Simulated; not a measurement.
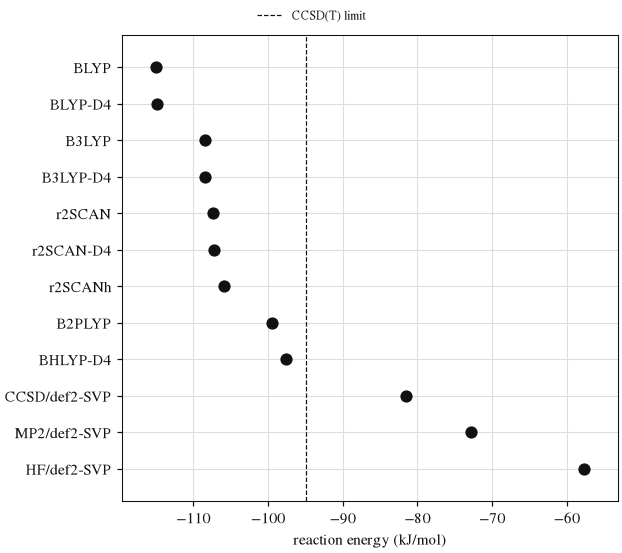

Electronic reaction energy of AlH₂SBr ([SH][AlH][Br]) + H ([H]) [doublet] → AlHSBr ([SH][Al][Br]) [doublet] + H₂ ([H][H]) (SMILES in brackets) at several levels (functionals in def2-TZVPP unless a basis is named), isolated molecules at PBE0-D4 triple-zeta geometries, minima by their frequencies, no zero-point or thermal terms. The line is frozen-core CCSD(T) at the basis limit (MP2 extrapolated from triple and quadruple zeta, plus CCSD(T) less MP2 in a smaller set). B2PLYP holds a correlation term that converges slowly with the basis, so part of the distance to the limit is basis error. No dispersion term is added to BLYP, B3LYP, r2SCAN, r2SCANh and B2PLYP. The distance of CCSD/def2-SVP, MP2/def2-SVP and HF/def2-SVP to the limit includes basis error.

Which level comes closest to the line (CCSD(T) limit), and which misses most?

Closest BHLYP-D4 (−97.6 kJ/mol), against −94.9 kJ/mol; farthest HF/def2-SVP (−57.7 kJ/mol).

Give the values.

| level | kJ/mol | less CCSD(T) limit |
| --- | --- | --- |
| BLYP | −114.9 | −20.0 |
| BLYP-D4 | −114.8 | −19.9 |
| B3LYP | −108.4 | −13.5 |
| B3LYP-D4 | −108.4 | −13.5 |
| r2SCAN | −107.3 | −12.4 |
| r2SCAN-D4 | −107.1 | −12.2 |
| r2SCANh | −105.9 | −11.0 |
| B2PLYP | −99.4 | −4.5 |
| BHLYP-D4 | −97.6 | −2.7 |
| CCSD/def2-SVP | −81.5 | 13.4 |
| MP2/def2-SVP | −72.8 | 22.2 |
| HF/def2-SVP | −57.7 | 37.2 |
| CCSD(T) limit | −94.9 | 0.0 |

Known limits of this run: no scalar relativity up to krypton; outer-core shells are correlated without core-valence functions, which makes the correlated values less sure.
